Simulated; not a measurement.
# Run report: AlSiH₇O₂, molecular dynamics (part 1 of 3)

The run: molecular dynamics of AlSiH₇O₂. Method and program: RKS PBE/def2-SVP.

It belongs to a series of runs on one base structure; here: dynamics from the highest image of the converged band. Figures and captions count atoms from 1; the log counts them from 0 in places.

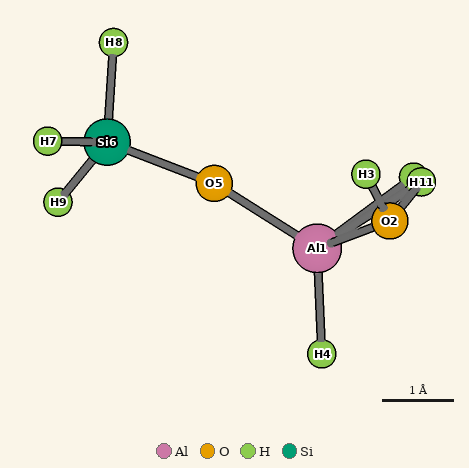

Figure 1. The starting structure (ball-and-stick view, seen at a tilt; atoms are numbered from 1 in the order of the input). Sticks mark near contacts.

**Key numbers**

- outcome: finished
- mean temperature over the second half: 248 K
- trajectory: 200 steps, 100 fs
- ensemble: nve
- temperature in the input: 100.0 K
- time step: 0.5 fs
- potential energy (last step): −18664.5912 eV
- mean-field energy (last step): −18664.5912 eV
- largest force (length of the vector) (last step): 1.437 eV/Å
- hardware: 2 threads of Intel Xeon @ 2.50GHz (Skylake/Cascade Lake), 12 GiB of memory available, shared host
- wall time: 6.5 min (CPU time 13 min)
- peak memory: 0.15 GiB

**Remarks**

So short a trajectory is not equilibrated.

**Input file**
```yaml
crystal:
  periodic: [false, false, false]
  atoms:
    - { symbol: Al, position_ang: [0.029575, 0.156773, 0.131883] }
    - { symbol: O, position_ang: [0.405747, 0.233748, 1.976753] }
    - { symbol: H, position_ang: [-0.257862, -0.116586, 2.602573] }
    - { symbol: H, position_ang: [1.272594, -0.071942, -0.823155] }
    - { symbol: O, position_ang: [-1.498871, -0.584831, -0.143925] }
    - { symbol: Si, position_ang: [-2.813391, -1.310601, -0.851905] }
    - { symbol: H, position_ang: [-3.113162, -2.617934, -0.165257] }
    - { symbol: H, position_ang: [-4.025826, -0.424056, -0.73242] }
    - { symbol: H, position_ang: [-2.56676, -1.585853, -2.313273] }
    - { symbol: H, position_ang: [-0.192572, 1.867158, 0.603806] }
    - { symbol: H, position_ang: [0.045728, 1.341122, 1.508921] }
basis:
  gaussian: { orbitals: def2-SVP }
hamiltonian:
  xc: pbe
md:
  timestep: 0.5
  n_steps: 200
  ensemble: nve
  temperature: 100.0
  initial_velocities: maxwell_boltzmann
  seed: 2100
```

Launched with:
```bash
dft run input.yaml --threads 2 --pin off --max-ram 3072MiB --backend cpu --events-out ev --progress --plain --runs-dir out
```

**Log**
```
Engine: dft, x86_64-unknown-linux-gnu
Functional definition: PBE
  parameter kappa = 0.804
  parameter beta = 0.06672455060314922
  exchange = pbe_x(kappa = kappa, mu = beta*pi^2/3)
  correlation = pbe_c(beta = beta)
1081 factors; their error is unknown
mean field evaluation 1: about -18653.8897 eV, gradient 7.6e1 eV
mean field evaluation 2: about -18592.1890 eV, gradient 1.8e2 eV
mean field evaluation 4: about -18663.7171 eV, gradient 1.9e1 eV
mean field evaluation 8: about -18664.3590 eV, gradient 1.3e-1 eV
mean field evaluation 16: about -18664.2979 eV, gradient 5.6e-5 eV
mean field -18664.29792880 eV, -685.9002977677 hartree, gradient 5.6e-5 eV, S^2 0.000000; 0 other end points of the search recorded, 0 dependent functions left out
the calculation of the forces begins
reference -18664.29797443 eV, -685.9002994448 hartree; 25, 25 occupied and 74, 74 virtual orbitals, 1081 factors
md step     0: t =     0.00 fs  T =   100.0 K  F+E_penalty+E_count = -18664.29792880 eV  E_kin = 0.116334 eV  conserved = -18664.18159480 eV  (25 SCF iters)
these checks for a lower state are left out or cut short: starts, cluster_reference, orbital_swaps, neighbouring_geometries, increment
1081 factors; their error is unknown
mean field -18664.29555115 eV, -685.9002103908 hartree, gradient 6.6e-6 eV, S^2 0.000000; 0 other end points of the search recorded, 0 dependent functions left out
the calculation of the forces begins
reference -18664.29559680 eV, -685.9002120683 hartree; 25, 25 occupied and 74, 74 virtual orbitals, 1081 factors
md step     1: t =     0.50 fs  T =    98.0 K  F+E_penalty+E_count = -18664.29555115 eV  E_kin = 0.113996 eV  conserved = -18664.18155547 eV  (30 SCF iters)
[... from here on the SCF iterations and repeated set-up lines of each step are left out, up to the last step ...]
md step     2: t =     1.00 fs  T =    92.3 K  F+E_penalty+E_count = -18664.28886586 eV  E_kin = 0.107404 eV  conserved = -18664.18146177 eV  (30 SCF iters)
md step     3: t =     1.50 fs  T =    84.2 K  F+E_penalty+E_count = -18664.27932624 eV  E_kin = 0.097980 eV  conserved = -18664.18134619 eV  (30 SCF iters)
md step     4: t =     2.00 fs  T =    75.2 K  F+E_penalty+E_count = -18664.26874282 eV  E_kin = 0.087502 eV  conserved = -18664.18124066 eV  (30 SCF iters)
md step     5: t =     2.50 fs  T =    66.7 K  F+E_penalty+E_count = -18664.25877880 eV  E_kin = 0.077610 eV  conserved = -18664.18116853 eV  (30 SCF iters)
md step     6: t =     3.00 fs  T =    59.7 K  F+E_penalty+E_count = -18664.25057723 eV  E_kin = 0.069438 eV  conserved = -18664.18113939 eV  (30 SCF iters)
md step     7: t =     3.50 fs  T =    54.5 K  F+E_penalty+E_count = -18664.24460582 eV  E_kin = 0.063457 eV  conserved = -18664.18114877 eV  (30 SCF iters)
md step     8: t =     4.00 fs  T =    51.2 K  F+E_penalty+E_count = -18664.24073752 eV  E_kin = 0.059559 eV  conserved = -18664.18117817 eV  (30 SCF iters)
md step     9: t =     4.50 fs  T =    49.3 K  F+E_penalty+E_count = -18664.23853527 eV  E_kin = 0.057331 eV  conserved = -18664.18120390 eV  (29 SCF iters)
md step    10: t =     5.00 fs  T =    48.5 K  F+E_penalty+E_count = -18664.23762242 eV  E_kin = 0.056415 eV  conserved = -18664.18120714 eV  (30 SCF iters)
md step    11: t =     5.50 fs  T =    48.8 K  F+E_penalty+E_count = -18664.23796655 eV  E_kin = 0.056780 eV  conserved = -18664.18118646 eV  (29 SCF iters)
md step    12: t =     6.00 fs  T =    50.5 K  F+E_penalty+E_count = -18664.23989264 eV  E_kin = 0.058731 eV  conserved = -18664.18116168 eV  (30 SCF iters)
md step    13: t =     6.50 fs  T =    53.8 K  F+E_penalty+E_count = -18664.24376701 eV  E_kin = 0.062602 eV  conserved = -18664.18116542 eV  (30 SCF iters)
md step    14: t =     7.00 fs  T =    58.7 K  F+E_penalty+E_count = -18664.24950665 eV  E_kin = 0.068287 eV  conserved = -18664.18121967 eV  (30 SCF iters)
md step    15: t =     7.50 fs  T =    64.4 K  F+E_penalty+E_count = -18664.25625213 eV  E_kin = 0.074935 eV  conserved = -18664.18131704 eV  (30 SCF iters)
md step    16: t =     8.00 fs  T =    69.7 K  F+E_penalty+E_count = -18664.26248267 eV  E_kin = 0.081061 eV  conserved = -18664.18142146 eV  (26 SCF iters)
md step    17: t =     8.50 fs  T =    73.1 K  F+E_penalty+E_count = -18664.26656562 eV  E_kin = 0.085076 eV  conserved = -18664.18148913 eV  (30 SCF iters)
md step    18: t =     9.00 fs  T =    73.9 K  F+E_penalty+E_count = -18664.26743599 eV  E_kin = 0.085945 eV  conserved = -18664.18149096 eV  (30 SCF iters)
md step    19: t =     9.50 fs  T =    71.9 K  F+E_penalty+E_count = -18664.26504595 eV  E_kin = 0.083620 eV  conserved = -18664.18142599 eV  (30 SCF iters)
md step    20: t =    10.00 fs  T =    68.0 K  F+E_penalty+E_count = -18664.26038936 eV  E_kin = 0.079072 eV  conserved = -18664.18131745 eV  (29 SCF iters)
md step    21: t =    10.50 fs  T =    63.6 K  F+E_penalty+E_count = -18664.25514916 eV  E_kin = 0.073949 eV  conserved = -18664.18120003 eV  (29 SCF iters)
md step    22: t =    11.00 fs  T =    60.2 K  F+E_penalty+E_count = -18664.25115617 eV  E_kin = 0.070049 eV  conserved = -18664.18110725 eV  (29 SCF iters)
md step    23: t =    11.50 fs  T =    59.1 K  F+E_penalty+E_count = -18664.24986314 eV  E_kin = 0.068802 eV  conserved = -18664.18106079 eV  (29 SCF iters)
md step    24: t =    12.00 fs  T =    61.0 K  F+E_penalty+E_count = -18664.25199281 eV  E_kin = 0.070925 eV  conserved = -18664.18106762 eV  (29 SCF iters)
md step    25: t =    12.50 fs  T =    65.6 K  F+E_penalty+E_count = -18664.25743792 eV  E_kin = 0.076321 eV  conserved = -18664.18111664 eV  (29 SCF iters)
md step    26: t =    13.00 fs  T =    72.4 K  F+E_penalty+E_count = -18664.26543830 eV  E_kin = 0.084255 eV  conserved = -18664.18118308 eV  (29 SCF iters)
md step    27: t =    13.50 fs  T =    80.6 K  F+E_penalty+E_count = -18664.27497347 eV  E_kin = 0.093737 eV  conserved = -18664.18123684 eV  (30 SCF iters)
md step    28: t =    14.00 fs  T =    89.4 K  F+E_penalty+E_count = -18664.28523042 eV  E_kin = 0.103974 eV  conserved = -18664.18125597 eV  (30 SCF iters)
md step    29: t =    14.50 fs  T =    98.6 K  F+E_penalty+E_count = -18664.29593766 eV  E_kin = 0.114698 eV  conserved = -18664.18123960 eV  (30 SCF iters)
md step    30: t =    15.00 fs  T =   108.4 K  F+E_penalty+E_count = -18664.30737159 eV  E_kin = 0.126160 eV  conserved = -18664.18121178 eV  (29 SCF iters)
md step    31: t =    15.50 fs  T =   119.3 K  F+E_penalty+E_count = -18664.31998858 eV  E_kin = 0.138779 eV  conserved = -18664.18120954 eV  (29 SCF iters)
md step    32: t =    16.00 fs  T =   131.2 K  F+E_penalty+E_count = -18664.33387330 eV  E_kin = 0.152615 eV  conserved = -18664.18125798 eV  (29 SCF iters)
md step    33: t =    16.50 fs  T =   143.6 K  F+E_penalty+E_count = -18664.34836320 eV  E_kin = 0.167010 eV  conserved = -18664.18135331 eV  (29 SCF iters)
md step    34: t =    17.00 fs  T =   155.3 K  F+E_penalty+E_count = -18664.36212024 eV  E_kin = 0.180658 eV  conserved = -18664.18146175 eV  (26 SCF iters)
md step    35: t =    17.50 fs  T =   165.1 K  F+E_penalty+E_count = -18664.37364783 eV  E_kin = 0.192109 eV  conserved = -18664.18153883 eV  (29 SCF iters)
md step    36: t =    18.00 fs  T =   172.3 K  F+E_penalty+E_count = -18664.38197398 eV  E_kin = 0.200425 eV  conserved = -18664.18154896 eV  (29 SCF iters)
md step    37: t =    18.50 fs  T =   176.8 K  F+E_penalty+E_count = -18664.38718058 eV  E_kin = 0.205700 eV  conserved = -18664.18148100 eV  (29 SCF iters)
md step    38: t =    19.00 fs  T =   179.8 K  F+E_penalty+E_count = -18664.39056057 eV  E_kin = 0.209210 eV  conserved = -18664.18135030 eV  (29 SCF iters)
md step    39: t =    19.50 fs  T =   183.2 K  F+E_penalty+E_count = -18664.39433749 eV  E_kin = 0.213138 eV  conserved = -18664.18119987 eV  (29 SCF iters)
md step    40: t =    20.00 fs  T =   189.0 K  F+E_penalty+E_count = -18664.40096166 eV  E_kin = 0.219869 eV  conserved = -18664.18109255 eV  (29 SCF iters)
md step    41: t =    20.50 fs  T =   198.6 K  F+E_penalty+E_count = -18664.41213465 eV  E_kin = 0.231047 eV  conserved = -18664.18108739 eV  (29 SCF iters)
md step    42: t =    21.00 fs  T =   212.1 K  F+E_penalty+E_count = -18664.42792961 eV  E_kin = 0.246723 eV  conserved = -18664.18120667 eV  (29 SCF iters)
md step    43: t =    21.50 fs  T =   227.9 K  F+E_penalty+E_count = -18664.44650185 eV  E_kin = 0.265089 eV  conserved = -18664.18141244 eV  (28 SCF iters)
md step    44: t =    22.00 fs  T =   243.3 K  F+E_penalty+E_count = -18664.46469993 eV  E_kin = 0.283081 eV  conserved = -18664.18161873 eV  (28 SCF iters)
md step    45: t =    22.50 fs  T =   255.9 K  F+E_penalty+E_count = -18664.47938335 eV  E_kin = 0.297648 eV  conserved = -18664.18173522 eV  (28 SCF iters)
md step    46: t =    23.00 fs  T =   264.0 K  F+E_penalty+E_count = -18664.48880449 eV  E_kin = 0.307092 eV  conserved = -18664.18171297 eV  (28 SCF iters)
md step    47: t =    23.50 fs  T =   268.0 K  F+E_penalty+E_count = -18664.49336433 eV  E_kin = 0.311800 eV  conserved = -18664.18156414 eV  (28 SCF iters)
md step    48: t =    24.00 fs  T =   270.0 K  F+E_penalty+E_count = -18664.49541506 eV  E_kin = 0.314062 eV  conserved = -18664.18135313 eV  (28 SCF iters)
md step    49: t =    24.50 fs  T =   272.6 K  F+E_penalty+E_count = -18664.49826391 eV  E_kin = 0.317099 eV  conserved = -18664.18116515 eV  (28 SCF iters)
md step    50: t =    25.00 fs  T =   278.4 K  F+E_penalty+E_count = -18664.50488052 eV  E_kin = 0.323817 eV  conserved = -18664.18106339 eV  (28 SCF iters)
md step    51: t =    25.50 fs  T =   288.7 K  F+E_penalty+E_count = -18664.51689366 eV  E_kin = 0.335822 eV  conserved = -18664.18107196 eV  (28 SCF iters)
md step    52: t =    26.00 fs  T =   303.5 K  F+E_penalty+E_count = -18664.53419582 eV  E_kin = 0.353019 eV  conserved = -18664.18117691 eV  (29 SCF iters)
md step    53: t =    26.50 fs  T =   321.3 K  F+E_penalty+E_count = -18664.55514801 eV  E_kin = 0.373806 eV  conserved = -18664.18134189 eV  (26 SCF iters)
md step    54: t =    27.00 fs  T =   340.1 K  F+E_penalty+E_count = -18664.57715826 eV  E_kin = 0.395637 eV  conserved = -18664.18152126 eV  (29 SCF iters)
md step    55: t =    27.50 fs  T =   357.4 K  F+E_penalty+E_count = -18664.59742864 eV  E_kin = 0.415765 eV  conserved = -18664.18166374 eV  (29 SCF iters)
md step    56: t =    28.00 fs  T =   371.4 K  F+E_penalty+E_count = -18664.61378230 eV  E_kin = 0.432065 eV  conserved = -18664.18171711 eV  (29 SCF iters)
md step    57: t =    28.50 fs  T =   381.5 K  F+E_penalty+E_count = -18664.62546243 eV  E_kin = 0.443814 eV  conserved = -18664.18164835 eV  (29 SCF iters)
md step    58: t =    29.00 fs  T =   388.6 K  F+E_penalty+E_count = -18664.63358182 eV  E_kin = 0.452103 eV  conserved = -18664.18147878 eV  (29 SCF iters)
md step    59: t =    29.50 fs  T =   394.9 K  F+E_penalty+E_count = -18664.64072616 eV  E_kin = 0.459424 eV  conserved = -18664.18130205 eV  (29 SCF iters)
md step    60: t =    30.00 fs  T =   402.5 K  F+E_penalty+E_count = -18664.64950421 eV  E_kin = 0.468260 eV  conserved = -18664.18124405 eV  (28 SCF iters)
md step    61: t =    30.50 fs  T =   412.0 K  F+E_penalty+E_count = -18664.66068572 eV  E_kin = 0.479315 eV  conserved = -18664.18137101 eV  (29 SCF iters)
md step    62: t =    31.00 fs  T =   421.8 K  F+E_penalty+E_count = -18664.67227233 eV  E_kin = 0.490649 eV  conserved = -18664.18162371 eV  (28 SCF iters)
md step    63: t =    31.50 fs  T =   428.6 K  F+E_penalty+E_count = -18664.68042223 eV  E_kin = 0.498575 eV  conserved = -18664.18184748 eV  (29 SCF iters)
md step    64: t =    32.00 fs  T =   429.6 K  F+E_penalty+E_count = -18664.68173478 eV  E_kin = 0.499826 eV  conserved = -18664.18190842 eV  (28 SCF iters)
md step    65: t =    32.50 fs  T =   424.2 K  F+E_penalty+E_count = -18664.67529288 eV  E_kin = 0.493521 eV  conserved = -18664.18177231 eV  (28 SCF iters)
md step    66: t =    33.00 fs  T =   414.1 K  F+E_penalty+E_count = -18664.66320555 eV  E_kin = 0.481693 eV  conserved = -18664.18151269 eV  (28 SCF iters)
md step    67: t =    33.50 fs  T =   402.5 K  F+E_penalty+E_count = -18664.64952123 eV  E_kin = 0.468270 eV  conserved = -18664.18125095 eV  (28 SCF iters)
md step    68: t =    34.00 fs  T =   393.1 K  F+E_penalty+E_count = -18664.63837055 eV  E_kin = 0.457282 eV  conserved = -18664.18108809 eV  (27 SCF iters)
md step    69: t =    34.50 fs  T =   388.0 K  F+E_penalty+E_count = -18664.63239159 eV  E_kin = 0.451329 eV  conserved = -18664.18106294 eV  (27 SCF iters)
md step    70: t =    35.00 fs  T =   387.6 K  F+E_penalty+E_count = -18664.63206919 eV  E_kin = 0.450912 eV  conserved = -18664.18115727 eV  (27 SCF iters)
md step    71: t =    35.50 fs  T =   390.8 K  F+E_penalty+E_count = -18664.63597407 eV  E_kin = 0.454653 eV  conserved = -18664.18132116 eV  (27 SCF iters)
md step    72: t =    36.00 fs  T =   395.4 K  F+E_penalty+E_count = -18664.64152923 eV  E_kin = 0.460032 eV  conserved = -18664.18149757 eV  (26 SCF iters)
md step    73: t =    36.50 fs  T =   399.1 K  F+E_penalty+E_count = -18664.64593983 eV  E_kin = 0.464311 eV  conserved = -18664.18162900 eV  (28 SCF iters)
md step    74: t =    37.00 fs  T =   400.1 K  F+E_penalty+E_count = -18664.64712474 eV  E_kin = 0.465460 eV  conserved = -18664.18166486 eV  (28 SCF iters)
md step    75: t =    37.50 fs  T =   397.9 K  F+E_penalty+E_count = -18664.64450931 eV  E_kin = 0.462929 eV  conserved = -18664.18158029 eV  (28 SCF iters)
md step    76: t =    38.00 fs  T =   393.6 K  F+E_penalty+E_count = -18664.63935703 eV  E_kin = 0.457946 eV  conserved = -18664.18141112 eV  (28 SCF iters)
md step    77: t =    38.50 fs  T =   389.3 K  F+E_penalty+E_count = -18664.63417453 eV  E_kin = 0.452912 eV  conserved = -18664.18126251 eV  (28 SCF iters)
md step    78: t =    39.00 fs  T =   386.7 K  F+E_penalty+E_count = -18664.63112181 eV  E_kin = 0.449869 eV  conserved = -18664.18125319 eV  (28 SCF iters)
md step    79: t =    39.50 fs  T =   385.8 K  F+E_penalty+E_count = -18664.63026951 eV  E_kin = 0.448849 eV  conserved = -18664.18142065 eV  (28 SCF iters)
md step    80: t =    40.00 fs  T =   384.6 K  F+E_penalty+E_count = -18664.62909310 eV  E_kin = 0.447421 eV  conserved = -18664.18167176 eV  (28 SCF iters)
md step    81: t =    40.50 fs  T =   380.0 K  F+E_penalty+E_count = -18664.62388193 eV  E_kin = 0.442039 eV  conserved = -18664.18184256 eV  (28 SCF iters)
md step    82: t =    41.00 fs  T =   369.9 K  F+E_penalty+E_count = -18664.61217103 eV  E_kin = 0.430353 eV  conserved = -18664.18181822 eV  (28 SCF iters)
md step    83: t =    41.50 fs  T =   354.9 K  F+E_penalty+E_count = -18664.59444873 eV  E_kin = 0.412841 eV  conserved = -18664.18160738 eV  (28 SCF iters)
md step    84: t =    42.00 fs  T =   337.6 K  F+E_penalty+E_count = -18664.57403707 eV  E_kin = 0.392715 eV  conserved = -18664.18132182 eV  (28 SCF iters)
md step    85: t =    42.50 fs  T =   321.8 K  F+E_penalty+E_count = -18664.55541484 eV  E_kin = 0.374319 eV  conserved = -18664.18109600 eV  (28 SCF iters)
md step    86: t =    43.00 fs  T =   310.4 K  F+E_penalty+E_count = -18664.54216275 eV  E_kin = 0.361151 eV  conserved = -18664.18101197 eV  (27 SCF iters)
md step    87: t =    43.50 fs  T =   304.8 K  F+E_penalty+E_count = -18664.53566132 eV  E_kin = 0.354586 eV  conserved = -18664.18107569 eV  (27 SCF iters)
md step    88: t =    44.00 fs  T =   304.0 K  F+E_penalty+E_count = -18664.53494596 eV  E_kin = 0.353705 eV  conserved = -18664.18124050 eV  (27 SCF iters)
md step    89: t =    44.50 fs  T =   306.0 K  F+E_penalty+E_count = -18664.53740280 eV  E_kin = 0.355958 eV  conserved = -18664.18144431 eV  (27 SCF iters)
md step    90: t =    45.00 fs  T =   307.8 K  F+E_penalty+E_count = -18664.53975448 eV  E_kin = 0.358124 eV  conserved = -18664.18163071 eV  (27 SCF iters)
md step    91: t =    45.50 fs  T =   307.1 K  F+E_penalty+E_count = -18664.53900099 eV  E_kin = 0.357252 eV  conserved = -18664.18174905 eV  (26 SCF iters)
md step    92: t =    46.00 fs  T =   302.1 K  F+E_penalty+E_count = -18664.53325723 eV  E_kin = 0.351502 eV  conserved = -18664.18175534 eV  (29 SCF iters)
md step    93: t =    46.50 fs  T =   292.9 K  F+E_penalty+E_count = -18664.52242857 eV  E_kin = 0.340795 eV  conserved = -18664.18163387 eV  (29 SCF iters)
md step    94: t =    47.00 fs  T =   281.1 K  F+E_penalty+E_count = -18664.50841140 eV  E_kin = 0.326987 eV  conserved = -18664.18142395 eV  (29 SCF iters)
md step    95: t =    47.50 fs  T =   269.2 K  F+E_penalty+E_count = -18664.49440380 eV  E_kin = 0.313171 eV  conserved = -18664.18123283 eV  (29 SCF iters)
md step    96: t =    48.00 fs  T =   259.7 K  F+E_penalty+E_count = -18664.48326947 eV  E_kin = 0.302092 eV  conserved = -18664.18117772 eV  (29 SCF iters)
md step    97: t =    48.50 fs  T =   253.1 K  F+E_penalty+E_count = -18664.47579496 eV  E_kin = 0.294498 eV  conserved = -18664.18129732 eV  (29 SCF iters)
md step    98: t =    49.00 fs  T =   248.1 K  F+E_penalty+E_count = -18664.47013952 eV  E_kin = 0.288632 eV  conserved = -18664.18150784 eV  (28 SCF iters)
md step    99: t =    49.50 fs  T =   241.9 K  F+E_penalty+E_count = -18664.46309382 eV  E_kin = 0.281434 eV  conserved = -18664.18166009 eV  (29 SCF iters)
md step   100: t =    50.00 fs  T =   232.7 K  F+E_penalty+E_count = -18664.45231497 eV  E_kin = 0.270667 eV  conserved = -18664.18164813 eV  (29 SCF iters)
md step   101: t =    50.50 fs  T =   220.4 K  F+E_penalty+E_count = -18664.43792602 eV  E_kin = 0.256446 eV  conserved = -18664.18147986 eV  (29 SCF iters)
md step   102: t =    51.00 fs  T =   207.3 K  F+E_penalty+E_count = -18664.42243412 eV  E_kin = 0.241177 eV  conserved = -18664.18125743 eV  (28 SCF iters)
md step   103: t =    51.50 fs  T =   196.1 K  F+E_penalty+E_count = -18664.40921168 eV  E_kin = 0.228110 eV  conserved = -18664.18110187 eV  (28 SCF iters)
```
